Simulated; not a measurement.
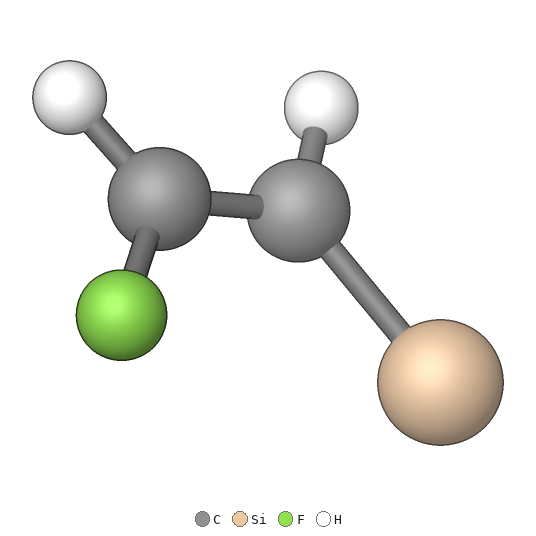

Charge +1, singlet. The computed structure is the end point of a PBE0-D4/def2-TZVP optimisation. No frequency run is at hand to confirm it as a minimum. Properties computed with RKS PBE0-D4/def2-TZVPP.

What does the calculation give?

The species is C2H2FSi(+).
- HOMO energy (Kohn–Sham orbital): −14.24 eV
- LUMO energy (Kohn–Sham orbital): −9.05 eV
- HOMO–LUMO gap: 5.18 eV

Cost: a run of the PBE0-D4/def2-TZVPP calculation behind this (6 atoms in its input) took 1.9 s (wall time) on 2 threads of Arm Neoverse V2. The host was shared, so the time is rough. The program was a development build.
